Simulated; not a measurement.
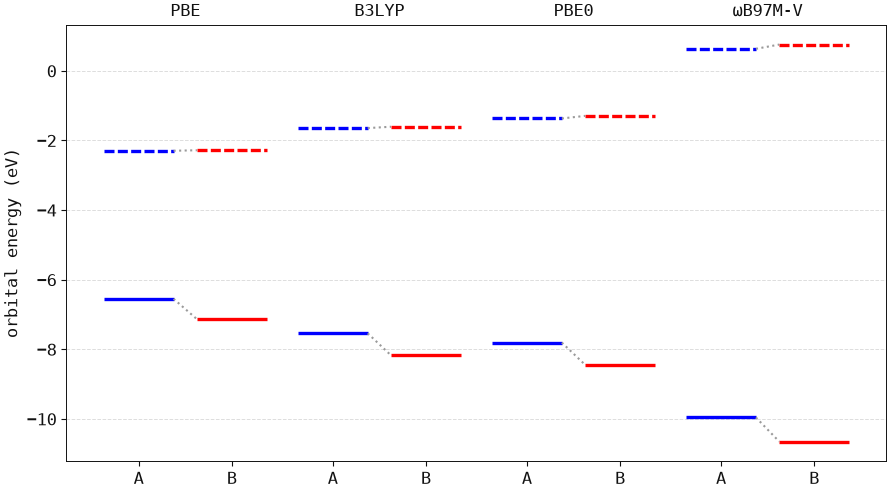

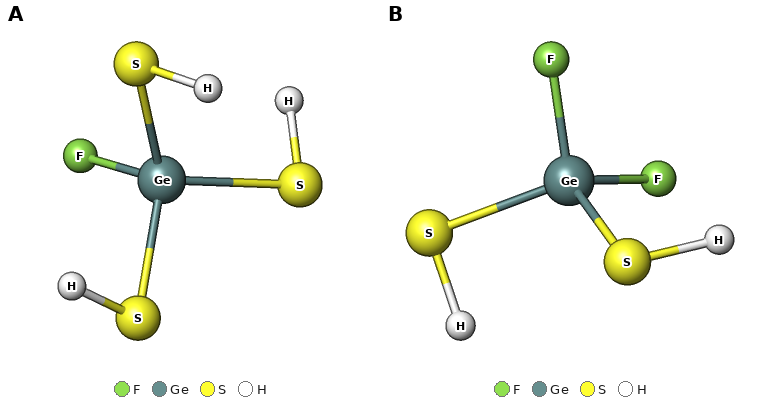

One change: A, GeH₃S₃F (SMILES [F][Ge]([SH])([SH])[SH]), becomes B, GeH₂S₂F₂ (SMILES [F][Ge]([F])([SH])[SH]). SH on Ge is replaced by F. HOMO (solid) and LUMO (dashed) computed in def2-TZVPP at PBE0-D4/def2-TZVP geometries, both minima by their frequencies, gas phase. Empty levels above zero depend strongly on the basis.

What does the change do to HOMO and LUMO?

Answer. PBE: the HOMO falls by 0.58 eV, the LUMO hardly moves, and the separation goes from 4.26 to 4.85 eV. B3LYP: the HOMO falls by 0.63 eV, the LUMO rises by 0.04 eV, and the separation goes from 5.90 to 6.57 eV. PBE0: the HOMO falls by 0.64 eV, the LUMO rises by 0.07 eV, and the separation goes from 6.44 to 7.15 eV. ωB97M-V: the HOMO falls by 0.69 eV, the LUMO rises by 0.12 eV, and the separation goes from 10.59 to 11.41 eV.

Do the functionals agree on the effect?

Answer. They agree on the direction for both levels; the HOMO shift lies between −0.69 and −0.58 eV and the LUMO shift between 0.01 and 0.12 eV, while the separations themselves differ by up to 6.6 eV between functionals.
